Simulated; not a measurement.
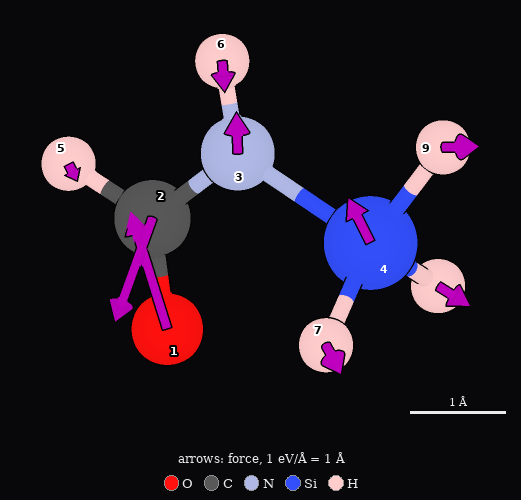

Starting geometry of CH₅NOSi with the computed forces as purple arrows. The picture is a ball-and-stick view, seen at a tilt.

The run was meant to prepare an end point of a later path (hydrogen shift) calculation, from a guessed geometry; whether the relaxed structure still is that end point isn't judged here.

All numbers below come from RHF/def2-SVP.

Input file:
```yaml
crystal:
  periodic: [false, false, false]
  atoms:
    - { symbol: O, position_ang: [0.30415, -0.13951, -1.84697] }
    - { symbol: C, position_ang: [0.7399, 0.6411, -1.0356] }
    - { symbol: "N", position_ang: [0.39549, 0.57296, 0.2568] }
    - { symbol: Si, position_ang: [-0.72456, -0.73095, 0.65388] }
    - { symbol: H, position_ang: [1.43976, 1.45206, -1.30276] }
    - { symbol: H, position_ang: [0.77788, 1.24065, 0.9053] }
    - { symbol: H, position_ang: [-1.96434, -0.50572, -0.07721] }
    - { symbol: H, position_ang: [-0.07414, -1.99859, 0.35031] }
    - { symbol: H, position_ang: [-0.89414, -0.53198, 2.09625] }
basis:
  gaussian: { orbitals: def2-SVP }
hamiltonian:
  xc: hf
relax:
  f_tol: 0.02
  max_steps: 50
output:
  orbitals: {}
```

Launched with:
```bash
dft run input.yaml --threads 1 --pin off --max-ram 2048MiB --backend cpu --events-out ev --progress --plain --runs-dir out
```

**What follows when this structure is relaxed?**

It isn't relaxed: the largest force vector, on O atoms, is 1.31 eV/Å. The final displacements have little in common with the starting forces (cosine between the two patterns 0.30). After 6 accepted moves (7 points after the start) the energy has fallen by 0.106 eV. Largest force component: 1.2 eV/Å at the start, 0.0075 eV/Å at the end. The line search rejected the trial step at point 4 of the run, counted from 0. The largest move after the best rigid fit is that of O1, 0.21 Å. Largest moves by element: O 0.21 Å, H 0.15 Å, C 0.09 Å, N 0.07 Å, Si 0.04 Å. Some distances before and after: C2–N3 1.339 → 1.359 Å, O1–C2 1.207 → 1.188 Å, Si4–H7 1.457 → 1.475 Å, Si4–H9 1.466 → 1.480 Å. Bond angles that change, for instance: C2–N3–Si4 114.7° → 121.9°, Si4–N3–H6 125.9° → 121.6°, H7–Si4–H8 114.2° → 110.2°. The run took roughly 14 core-seconds on a shared host.
